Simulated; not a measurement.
# YGaS3: a trial structure relaxed, part 2 of 3

The task: take a trial cell of YGaS3 to zero force and stress.

DFT PBE, scalar-relativistic, plane waves, PAW. Earlier steps stand in the parts before.

## Step 3: A loose first relaxation

input.yaml reads:

```yaml
crystal:
  lattice:
    - [6.52055098, 0.0, 0.0]
    - [0.0, 6.52055098, 0.0]
    - [0.0, 0.0, 4.61072581]
  atoms:
    - { symbol: "Y", position: [0.0, 0.5, 0.5] }
    - { symbol: "Y", position: [0.5, 0.0, 0.5] }
    - { symbol: Ga, position: [0.5, 0.5, 0.0] }
    - { symbol: Ga, position: [0.0, 0.0, 0.0] }
    - { symbol: S, position: [0.77729493, 0.27729493, 0.0] }
    - { symbol: S, position: [0.72270507, 0.77729493, 0.0] }
    - { symbol: S, position: [0.5, 0.5, 0.5] }
    - { symbol: S, position: [0.22270507, 0.72270507, 0.0] }
    - { symbol: S, position: [0.27729493, 0.22270507, 0.0] }
    - { symbol: S, position: [0.0, 0.0, 0.5] }
basis:
  ecutwfc: 420
kpoints:
  mp_grid: { grid: [4, 4, 4] }
hamiltonian:
  xc: pbe
scf:
  occupations: { method: gaussian, width: 0.1 }
  lower_state_search: "off"
output:
  forces: true
  stress: true
  eigenvalues: true
relax:
  adjacent_minimum: "off"
  f_tol: 0.04
  max_steps: 70
  cell: { stress_tol: 0.4 }
```

The run is started by

```sh
$ dft run input.yaml --threads 1 --pin off --max-ram 2560MiB --backend cpu --events-out ev --progress --plain --runs-dir out
```

Standard output:

```text
Warning: RAYON_NUM_THREADS=1 ignored (pool sized by the plan → 1); use --threads N
Engine: dft, x86_64-unknown-linux-gnu
Pseudopotentials: kind: paw
Pseudopotential: Y, paw, valence charge 11, recommended cutoff 420 eV (normal), Y.paw
Pseudopotential: Ga, paw, valence charge 13, recommended cutoff 420 eV (normal), Ga.paw
Pseudopotential: S, paw, valence charge 6, recommended cutoff 420 eV (normal), S.paw
Functional definition: PBE
  parameter kappa = 0.804
  parameter beta = 0.06672455060314922
  exchange = pbe_x(kappa = kappa, mu = beta*pi^2/3)
  correlation = pbe_c(beta = beta)
Crystal: 10 atoms, lattice volume = 196.037 Å³
Basis set: ecut = 420 eV, 3859 PW (Γ), exchange–correlation on 90×90×64 points (8 copies of the dense FFT grid, shifted against one another)
Bands: 52, of which v1, the nominal top of the filled ones, is band 42 counted from 1 (41 counted from 0)
Symmetry: 16 space group operations
Space group: P4/mbm (ITA 127), of the structure as read, at distance tolerance 5.8e-5 Å
k-points: 18 of 64
Non-local potential: Y, projectors of the file, l = 0: 3, l = 1: 2, l = 2: 2, l = 3: 1
Non-local potential: Ga, projectors of the file, l = 0: 2, l = 1: 2, l = 2: 3, l = 3: 1
Non-local potential: S, projectors of the file, l = 0: 2, l = 1: 2, l = 2: 2
PAW form: soft (Blöchl's): semilocal exchange-correlation on the pseudo side does not see the compensation charge
PAW one-centre angular grid: Y, 590 points (default); XC on 64 Gauss nodes
PAW one-centre angular grid: Ga, 590 points (default); XC on 64 Gauss nodes
PAW one-centre angular grid: S, 110 points (default); XC on 64 Gauss nodes
Initial density: superposition of atomic densities (neutral atoms: chi_scale 0, normalization atom), corrected by the library's trained network
Initial wavefunctions: pseudopotential atomic-orbital guess
Functional: x = pbe(κ = 0.804, μ = 0.2195149727645171), c = pbe(β = 0.06672455060314922)
SCF iter   1: F=—  HF=-20683.848964 eV  |F-HF|=—  |Δ(HF+E_count)|=         —  Δρ=1.84e-3  dr2=5.42e-3  ethr=1.77e-3  ⟨swp⟩=5.8  Hψ=3795  notcnv=0
preconditioner: auto → Resta (q_TF=auto, 2.369 Å⁻¹)  ε∞=5.3  [insulator: Δε(μ)=0.172 eV  Ē_g=10.604 eV  σ=0.100 eV  W_gap=0.62  n_scr=46 (ndim 8)  ℏωp=21.9 eV  f_vac=0.000  D(μ)=1.71/eV (n_scr^D=4)  ε∞_Penn≈5.3]
SCF iter   2: F=—  HF=-20683.847645 eV  |F-HF|=—  |Δ(HF+E_count)|=   1.32e-3  Δρ=1.05e-3  dr2=1.59e-3  ethr=6.45e-6  ⟨swp⟩=2.0  Hψ=1638  notcnv=0
SCF iter   3: F=—  HF=-20683.848545 eV  |F-HF|=—  |Δ(HF+E_count)|=   8.99e-4  Δρ=2.30e-4  dr2=9.96e-5  ethr=1.89e-6  ⟨swp⟩=2.0  Hψ=1495  notcnv=0
SCF iter   4: F=—  HF=-20683.848498 eV  |F-HF|=—  |Δ(HF+E_count)|=   4.63e-5  Δρ=8.36e-5  dr2=9.42e-6  ethr=1.19e-7  ⟨swp⟩=2.0  Hψ=1465  notcnv=0
SCF iter   5: F=—  HF=-20683.848705 eV  |F-HF|=—  |Δ(HF+E_count)|=   2.07e-4  Δρ=2.92e-5  dr2=1.22e-6  ethr=1.12e-8  ⟨swp⟩=2.0  Hψ=1478  notcnv=0
SCF iter   6: F=—  HF=-20683.848706 eV  |F-HF|=—  |Δ(HF+E_count)|=   1.14e-6  Δρ=8.68e-6  dr2=1.21e-7  ethr=1.45e-9  ⟨swp⟩=2.7  Hψ=1468  notcnv=0
SCF iter   7: F=-20683.848706 eV  HF=-20683.848706 eV  |F-HF|=4.38e-9  |Δ(HF+E_count)|=   8.61e-8  Δρ=1.82e-6  dr2=6.02e-9  ethr=1.19e-10  ⟨swp⟩=8.1  Hψ=3486  notcnv=0
SCF 1 converged in 7 iterations: F = -20683.848706 eV  dr2 = 6.02e-9
relax step   1: F+E_penalty+E_count = -20683.84870625 eV  Δ(F+E_penalty+E_count) = +0.000e0 eV  max|allowed force component| = 7.996e-1 eV/Å  Δτ_max = 0.0000 Å  P = +4.492 GPa  Ω = 196.037 Å³  (7 SCF iters, dr2 threshold 1.00e-7 eV, accepted)
Crystal: 10 atoms, lattice volume = 201.970 Å³
Basis set: ecut = 420 eV, 3899 PW (Γ), exchange–correlation on 90×90×64 points (8 copies of the dense FFT grid, shifted against one another)
Initial density: handed on by an earlier stage of this run
Initial wavefunctions: those handed on with the density
iter 1 solved again at ethr=1.66e-4 eV; its pass at ethr=3.10e-3 eV (dr2=1.39e-1 eV) is discarded
SCF iter   1: F=—  HF=-20684.955100 eV  |F-HF|=—  |Δ(HF+E_count)|=         —  Δρ=7.18e-3  dr2=1.39e-1  ethr=1.66e-4  ⟨swp⟩=1.2  Hψ=4956  notcnv=0
preconditioner: auto → Resta (q_TF=auto, 2.357 Å⁻¹)  ε∞=5.2  [insulator: Δε(μ)=0.234 eV  Ē_g=10.520 eV  σ=0.100 eV  W_gap=0.64  n_scr=46 (ndim 8)  ℏωp=21.5 eV  f_vac=0.000  D(μ)=0.59/eV (n_scr^D=0)  ε∞_Penn≈5.2]
SCF iter   2: F=—  HF=-20684.938380 eV  |F-HF|=—  |Δ(HF+E_count)|=   1.67e-2  Δρ=4.20e-3  dr2=4.48e-2  ethr=1.65e-4  ⟨swp⟩=1.3  Hψ=953  notcnv=0
SCF iter   3: F=—  HF=-20684.934186 eV  |F-HF|=—  |Δ(HF+E_count)|=   4.19e-3  Δρ=8.58e-4  dr2=1.70e-3  ethr=5.34e-5  ⟨swp⟩=2.1  Hψ=1208  notcnv=0
SCF iter   4: F=—  HF=-20684.934360 eV  |F-HF|=—  |Δ(HF+E_count)|=   1.74e-4  Δρ=3.22e-4  dr2=1.96e-4  ethr=2.03e-6  ⟨swp⟩=2.0  Hψ=1563  notcnv=0
SCF iter   5: F=—  HF=-20684.934458 eV  |F-HF|=—  |Δ(HF+E_count)|=   9.87e-5  Δρ=1.60e-4  dr2=4.27e-5  ethr=2.33e-7  ⟨swp⟩=2.0  Hψ=1500  notcnv=0
SCF iter   6: F=—  HF=-20684.934480 eV  |F-HF|=—  |Δ(HF+E_count)|=   2.16e-5  Δρ=3.72e-5  dr2=3.10e-6  ethr=5.08e-8  ⟨swp⟩=2.0  Hψ=1591  notcnv=0
SCF iter   7: F=-20684.934483 eV  HF=-20684.934483 eV  |F-HF|=9.87e-8  |Δ(HF+E_count)|=   2.72e-6  Δρ=8.12e-6  dr2=1.62e-7  ethr=1.19e-9  ⟨swp⟩=6.6  Hψ=4039  notcnv=0
SCF 2 converged in 7 iterations: F = -20684.934483 eV  dr2 = 1.62e-7
relax step   2: F+E_penalty+E_count = -20684.93448288 eV  Δ(F+E_penalty+E_count) = -1.086e0 eV  max|allowed force component| = 8.378e-1 eV/Å  Δτ_max = 0.1953 Å  P = +1.298 GPa  Ω = 201.970 Å³  energy of the carried Pulay correction = -8.384e-4 eV  (7 SCF iters, dr2 threshold 1.00e-6 eV, accepted)
Crystal: 10 atoms, lattice volume = 205.314 Å³
Basis set: ecut = 420 eV, 4003 PW (Γ), exchange–correlation on 90×90×64 points (8 copies of the dense FFT grid, shifted against one another)
iter 1 solved again at ethr=1.53e-4 eV; its pass at ethr=3.10e-3 eV (dr2=1.29e-1 eV) is discarded
SCF iter   1: F=—  HF=-20685.729622 eV  |F-HF|=—  |Δ(HF+E_count)|=         —  Δρ=6.92e-3  dr2=1.32e-1  ethr=1.53e-4  ⟨swp⟩=1.2  Hψ=4577  notcnv=0
preconditioner: auto → Resta (q_TF=auto, 2.351 Å⁻¹)  ε∞=5.1  [insulator: Δε(μ)=0.444 eV  Ē_g=10.513 eV  σ=0.100 eV  W_gap=0.50  n_scr=46 (ndim 8)  ℏωp=21.4 eV  f_vac=0.000  D(μ)=0.35/eV (n_scr^D=0)  ε∞_Penn≈5.1]
SCF iter   2: F=—  HF=-20685.709984 eV  |F-HF|=—  |Δ(HF+E_count)|=   1.96e-2  Δρ=3.75e-3  dr2=3.37e-2  ethr=1.53e-4  ⟨swp⟩=1.7  Hψ=996  notcnv=0
SCF iter   3: F=—  HF=-20685.705523 eV  |F-HF|=—  |Δ(HF+E_count)|=   4.46e-3  Δρ=8.23e-4  dr2=1.90e-3  ethr=4.01e-5  ⟨swp⟩=2.2  Hψ=1210  notcnv=0
SCF iter   4: F=—  HF=-20685.705551 eV  |F-HF|=—  |Δ(HF+E_count)|=   2.79e-5  Δρ=2.07e-4  dr2=1.02e-4  ethr=2.27e-6  ⟨swp⟩=2.2  Hψ=1563  notcnv=0
SCF iter   5: F=—  HF=-20685.705696 eV  |F-HF|=—  |Δ(HF+E_count)|=   1.46e-4  Δρ=1.26e-4  dr2=2.64e-5  ethr=1.22e-7  ⟨swp⟩=2.0  Hψ=1632  notcnv=0
SCF iter   6: F=—  HF=-20685.705679 eV  |F-HF|=—  |Δ(HF+E_count)|=   1.73e-5  Δρ=3.28e-5  dr2=2.32e-6  ethr=3.14e-8  ⟨swp⟩=2.0  Hψ=1537  notcnv=0
SCF iter   7: F=-20685.705681 eV  HF=-20685.705681 eV  |F-HF|=1.18e-7  |Δ(HF+E_count)|=   1.89e-6  Δρ=9.41e-6  dr2=2.15e-7  ethr=1.19e-9  ⟨swp⟩=6.7  Hψ=4012  notcnv=0
SCF 3 converged in 7 iterations: F = -20685.705681 eV  dr2 = 2.15e-7
relax step   3: F+E_penalty+E_count = -20685.70568095 eV  Δ(F+E_penalty+E_count) = -7.712e-1 eV  max|allowed force component| = 4.207e-1 eV/Å  Δτ_max = 0.1934 Å  P = -0.281 GPa  Ω = 205.314 Å³  energy of the carried Pulay correction = -1.300e-3 eV  (7 SCF iters, dr2 threshold 1.00e-6 eV, accepted)
[... 12 lines left out ...]
relax step   4: F+E_penalty+E_count = -20685.79674122 eV  Δ(F+E_penalty+E_count) = -9.106e-2 eV  max|allowed force component| = 3.962e-1 eV/Å  Δτ_max = 0.1991 Å  P = -0.674 GPa  Ω = 207.335 Å³  energy of the carried Pulay correction = -1.575e-3 eV  (7 SCF iters, dr2 threshold 1.00e-6 eV, accepted)
[... 11 lines left out ...]
relax step   5: F+E_penalty+E_count = -20685.89175713 eV  Δ(F+E_penalty+E_count) = -9.502e-2 eV  max|allowed force component| = 2.897e-2 eV/Å  Δτ_max = 0.0879 Å  P = -0.672 GPa  Ω = 206.111 Å³  energy of the carried Pulay correction = -1.409e-3 eV  (6 SCF iters, dr2 threshold 1.00e-6 eV, accepted)
[... 10 lines left out ...]
relax step   6: F+E_penalty+E_count = -20685.90684963 eV  Δ(F+E_penalty+E_count) = -1.509e-2 eV  max|allowed force component| = 1.604e-2 eV/Å  Δτ_max = 0.0056 Å  P = -0.633 GPa  Ω = 205.674 Å³  energy of the carried Pulay correction = -1.349e-3 eV  (5 SCF iters, dr2 threshold 1.00e-6 eV, accepted)
[... 10 lines left out ...]
relax step   7: F+E_penalty+E_count = -20685.91993581 eV  Δ(F+E_penalty+E_count) = -1.309e-2 eV  max|allowed force component| = 2.818e-3 eV/Å  Δτ_max = 0.0049 Å  P = +0.275 GPa  Ω = 202.929 Å³  energy of the carried Pulay correction = -9.717e-4 eV  (5 SCF iters, dr2 threshold 1.00e-6 eV, accepted)
[... 9 lines left out ...]
relax step   8: F+E_penalty+E_count = -20685.92046104 eV  Δ(F+E_penalty+E_count) = -5.252e-4 eV  max|allowed force component| = 2.040e-4 eV/Å  Δτ_max = 0.0017 Å  P = -0.071 GPa  Ω = 203.712 Å³  energy of the carried Pulay correction = -1.080e-3 eV  (4 SCF iters, dr2 threshold 4.26e-7 eV, accepted)
Basis set: ecut = 420 eV, 3997 PW (Γ), exchange–correlation on 90×90×72 points (8 copies of the dense FFT grid, shifted against one another)
Initial wavefunctions: pseudopotential atomic-orbital guess (no wavefunctions were taken with the density)
iter 1 solved again at ethr=4.29e-8 eV; its pass at ethr=3.10e-3 eV (dr2=3.61e-5 eV) is discarded
SCF iter   1: F=—  HF=-20685.918902 eV  |F-HF|=—  |Δ(HF+E_count)|=         —  Δρ=4.18e-4  dr2=8.17e-6  ethr=4.29e-8  ⟨swp⟩=3.4  Hψ=6291  notcnv=0
preconditioner: auto → Resta (q_TF=auto, 2.354 Å⁻¹)  ε∞=5.1  [insulator: Δε(μ)=0.653 eV  Ē_g=10.655 eV  σ=0.100 eV  W_gap=0.82  n_scr=46 (ndim 8)  ℏωp=21.5 eV  f_vac=0.000  D(μ)=0.78/eV (n_scr^D=0)  ε∞_Penn≈5.1]
SCF iter   2: F=—  HF=-20685.921034 eV  |F-HF|=—  |Δ(HF+E_count)|=   2.13e-3  Δρ=2.12e-4  dr2=2.45e-6  ethr=9.72e-9  ⟨swp⟩=2.0  Hψ=1417  notcnv=0
SCF iter   3: F=—  HF=-20685.921678 eV  |F-HF|=—  |Δ(HF+E_count)|=   6.43e-4  Δρ=2.69e-5  dr2=1.24e-7  ethr=2.92e-9  ⟨swp⟩=2.0  Hψ=1433  notcnv=0
SCF iter   4: F=—  HF=-20685.921688 eV  |F-HF|=—  |Δ(HF+E_count)|=   9.82e-6  Δρ=3.04e-6  dr2=1.17e-8  ethr=1.47e-10  ⟨swp⟩=2.0  Hψ=1547  notcnv=0
SCF iter   5: F=-20685.921688 eV  HF=-20685.921688 eV  |F-HF|=1.37e-9  |Δ(HF+E_count)|=   6.43e-8  Δρ=1.04e-6  dr2=3.72e-9  ethr=7.62e-12  ⟨swp⟩=5.6  Hψ=3207  notcnv=0
SCF 9 converged in 5 iterations: F = -20685.921688 eV  dr2 = 3.72e-9
relax step   9: F+E_penalty+E_count = -20685.92168780 eV  Δ(F+E_penalty+E_count) = -1.227e-3 eV  max|allowed force component| = 2.571e-4 eV/Å  Δτ_max = 0.0000 Å  P = -0.069 GPa  Ω = 203.712 Å³  stress off target by 1.16e-1 GPa  SCF on the basis re-selected at this cell (its energy is not comparable with the rows above)  (5 SCF iters)
basis re-selected at this cell: Δ(F+E_penalty+E_count) = -1.227e-3 eV, ΔP = +0.002 GPa vs the last step (what re-selecting the basis moved, of the pressure what is left beyond the Pulay correction that the steps carried, after the strain that the cell walked since its last selection, with what the two solves' SCF thresholds leave and, on support functions, any second-order correction that the steps lacked; it is no measure of the basis error at this ecutwfc). The dense FFT grid was sized anew with the basis: this SCF ran on 45×45×36 points, the steps before it on 45×45×32, so part of this shift can come from that change (see relax.cell in the input reference). This SCF's stress stands 1.16e-1 GPa from its target on what of the cell is left free (relax.cell.stress_tol is 4.00e-1 GPa) and its largest allowed force component is 2.57e-4 eV/Å (relax.f_tol is 4.00e-2 eV/Å): within both
SCF converged after 5 iterations
Free energy (F): -20685.921688 eV
Harris-Foulkes:  -20685.921688 eV  (|F-HF|=1.37e-9)
Internal energy: -20685.917780 eV  (E = F + TS)
E sigma→0 (E₀):  -20685.919734 eV
Entropy (-TS):   -0.003908 eV (-0.391 meV/atom)
Fermi energy:    8.559760 eV
--- Per-component energies (eV) ---
  E_band       = -286.452404
  E_kinetic    = 1480.311729
  E_local      = -6101.340837  (includes V_loc(G=0)·N_el)
  E_nonlocal   = 1126.318026
  E_hartree    = 2610.885752
  E_xc         = -1068.231113
  E_vxc        = -1040.214400  (∫ρ·V_xc dr)
  E_paw        = -13238.687107  (= ΣΔE_a)
  E_vpaw       = -973.299941  (= ΣTr[D̂ρ^β])
  E_aug_tail   = -0.000163  (compensation charges beyond the density's cutoff)
  E_ewald      = -5495.174067
  E_smearing   = -0.003908  (= −TS)
  E_closure    = -0.000000  (closes the sum)
  Σ components = -20685.921688   (vs F -20685.921688, Δ=0.00e0)
--- Forces (eV/Å), atoms counted from 1 ---
  atom   1  Y      0.00000000     0.00000000     0.00000000
  atom   2  Y     -0.00000000    -0.00000000    -0.00000000
  atom   3  Ga     0.00000000     0.00000000    -0.00000000
  atom   4  Ga    -0.00000000     0.00000000     0.00000000
  atom   5  S     -0.00025707    -0.00025707     0.00000000
  atom   6  S      0.00025707    -0.00025707    -0.00000000
  atom   7  S      0.00000000     0.00000000    -0.00000000
  atom   8  S      0.00025707     0.00025707    -0.00000000
  atom   9  S     -0.00025707     0.00025707     0.00000000
  atom  10  S     -0.00000000     0.00000000     0.00000000
  max |Σ_I F_I| component: 1.73e-17 eV/Å
--- Stress (GPa, compression-positive) ---
       -0.045438       0.000000      -0.000000
        0.000000      -0.045438       0.000000
       -0.000000       0.000000      -0.115810
  P = ⅓ Tr σ = -0.0689 GPa (-0.689 kbar)
--- Band table (eV; the first three rows and the last of 18) ---
  k-point 0: bands = ["-35.0386", "-35.0372", "-15.0698", "-15.0698", "-14.9126", "-14.9126", "-14.8298", "-14.8248", "-6.4068", "-6.4034", "-6.3480", "-6.2089", "-6.1124", "-6.1124", "-6.1069", "-6.1069", "-6.0900", "-6.0734", "-5.5294", "-3.8611", "-3.4454", "-3.4454", "-2.9656", "-2.8181", "2.0351", "3.3688", "3.5299", "3.5299", "4.1248", "4.3940", "4.7175", "5.5323", "5.5323", "5.9943", "5.9943", "6.7905", "7.1164", "7.1164", "7.4750", "7.5856", "8.4450", "8.4958", "8.4958", "9.6272", "10.2268", "10.2268", "10.7470", "10.8478", "10.8883", "11.0081", "11.4973", "13.5217"]
  k-point 1: bands = ["-35.0384", "-35.0370", "-15.0692", "-15.0692", "-14.9100", "-14.9100", "-14.8450", "-14.8381", "-6.4012", "-6.3721", "-6.2909", "-6.2088", "-6.1140", "-6.1140", "-6.1084", "-6.1084", "-6.0896", "-6.0733", "-5.2542", "-3.7976", "-3.4776", "-3.4776", "-3.2520", "-2.8598", "0.8685", "3.0766", "3.6286", "3.6286", "4.3331", "4.9486", "4.9486", "5.4658", "6.0780", "6.1753", "6.6504", "6.6504", "6.8513", "7.1835", "7.1835", "7.6786", "8.2601", "8.2601", "9.1484", "9.7968", "10.6404", "10.8444", "10.8444", "10.9042", "11.1098", "11.1114", "11.6784", "12.6411"]
  k-point 2: bands = ["-35.0382", "-35.0368", "-15.0686", "-15.0686", "-14.9075", "-14.9075", "-14.8601", "-14.8513", "-6.3957", "-6.3431", "-6.2322", "-6.2087", "-6.1156", "-6.1156", "-6.1100", "-6.1100", "-6.0891", "-6.0732", "-4.7675", "-3.8964", "-3.7196", "-3.5095", "-3.5095", "-2.7493", "0.1387", "3.2460", "3.7601", "3.7601", "4.6132", "4.6920", "4.6920", "4.8956", "5.4997", "6.3019", "6.3019", "7.3835", "7.7834", "7.8646", "8.0156", "8.0156", "8.3023", "8.3023", "9.4024", "10.2930", "10.4247", "10.8899", "10.8899", "10.9524", "11.1511", "11.4308", "11.5938", "12.0444"]
  k-point 17: bands = ["-35.0375", "-35.0375", "-15.0706", "-15.0706", "-14.9083", "-14.9083", "-14.8554", "-14.8554", "-6.3573", "-6.3573", "-6.2266", "-6.2266", "-6.1170", "-6.1170", "-6.1100", "-6.1100", "-6.0811", "-6.0811", "-3.8929", "-3.8929", "-3.7172", "-3.7172", "-3.7086", "-3.7086", "1.9651", "1.9651", "3.7707", "3.7707", "4.6258", "4.6258", "5.3986", "5.3986", "5.8148", "5.8148", "6.3518", "6.3518", "6.9371", "6.9371", "7.1311", "7.1311", "8.2038", "8.2038", "10.1347", "10.1347", "11.0281", "11.0281", "12.2672", "12.2672", "12.5522", "12.5522", "12.6883", "12.6883"]
--- Relaxed structure (8 steps of the walk, 8 accepted, 1 SCFs on fresh bases) ---
  F+E_penalty+E_count = -20685.92168780 eV   max|allowed force component| = 2.571e-4 eV/Å   (the final SCF, on the basis selected at the relaxed cell)
  cell:  # Å, volume = 203.7124 Å³
    - [6.443386694362635, 4.0533436332440004e-34, 0.0]
    - [8.376910175370935e-34, 6.443386694362635, 0.0]
    - [0.0, 0.0, 4.906694961746307]
  atoms:
    - { symbol: Y, position: [1.4898206447992704e-18, 0.49999999999999994, 0.5] }
    - { symbol: Y, position: [0.49999999999999994, 9.577418430852453e-19, 0.5] }
    - { symbol: Ga, position: [0.49999999999999994, 0.49999999999999994, 0.0] }
    - { symbol: Ga, position: [1.4898206447992718e-18, 9.577418430852445e-19, 0.0] }
    - { symbol: S, position: [0.832838347408687, 0.33283834740868684, 0.0] }
    - { symbol: S, position: [0.6671616525913131, 0.832838347408687, 0.0] }
    - { symbol: S, position: [0.49999999999999994, 0.49999999999999994, 0.5] }
    - { symbol: S, position: [0.16716165259131302, 0.6671616525913131, 0.0] }
    - { symbol: S, position: [0.33283834740868684, 0.16716165259131302, 0.0] }
    - { symbol: S, position: [1.4898206447992706e-18, 9.57741843085245e-19, 0.5] }
```

It took 2.4 min on 1 thread of Intel Xeon at 2.70GHz, shared host; peak memory 0.56 GiB.

The steps of the relaxation:

| step | energy from step 1 (eV/cell) | largest force component (eV/Å) | pressure (GPa) | volume (Å³) |
| --- | --- | --- | --- | --- |
| 1 | 0.0000 | 0.7996 | 4.49 | 196.04 |
| 2 | -1.0858 | 0.8378 | 1.30 | 201.97 |
| 3 | -1.8570 | 0.4207 | -0.28 | 205.31 |
| 4 | -1.9480 | 0.3962 | -0.67 | 207.33 |
| 5 | -2.0431 | 0.0290 | -0.67 | 206.11 |
| 6 | -2.0581 | 0.0160 | -0.63 | 205.67 |
| 7 | -2.0712 | 0.0028 | 0.28 | 202.93 |
| 8 | -2.0718 | 0.0002 | -0.07 | 203.71 |
| 9 | -2.0730 | 0.0003 | -0.07 | 203.71 |

Step 1 is the start. Step 9 repeats the geometry before it on a plane-wave basis chosen anew for that cell, so its energy need not be comparable with the rows above.

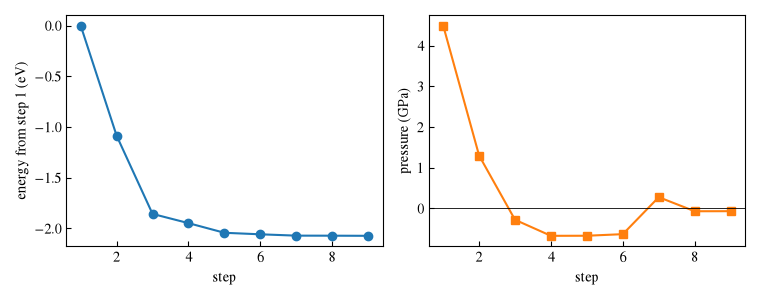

Energy and pressure along the relaxation.

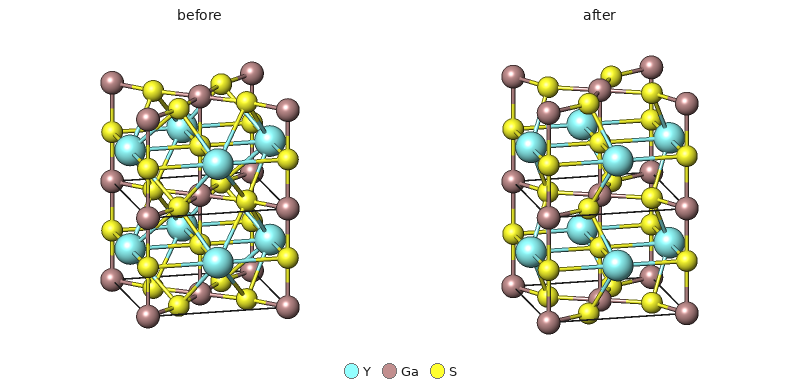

The structure before (left) and after (right) the relaxation, drawn at the same scale.

|  | before | after | change |
| --- | --- | --- | --- |
| a (Å) | 6.521 | 6.443 | -1.2 % |
| b (Å) | 6.521 | 6.443 | -1.2 % |
| c (Å) | 4.611 | 4.907 | +6.4 % |
| volume (Å³/atom) | 19.60 | 20.37 | +3.9 % |
| shortest distance (Å) | 2.305 | 2.400 | +4.1 % |
| space group (0.01 Å) | P4/mbm | P4/mbm | same |

The run keeps the 16 symmetry operations of the start, so it could not have lowered the symmetry.

[end of part 2 of 3]
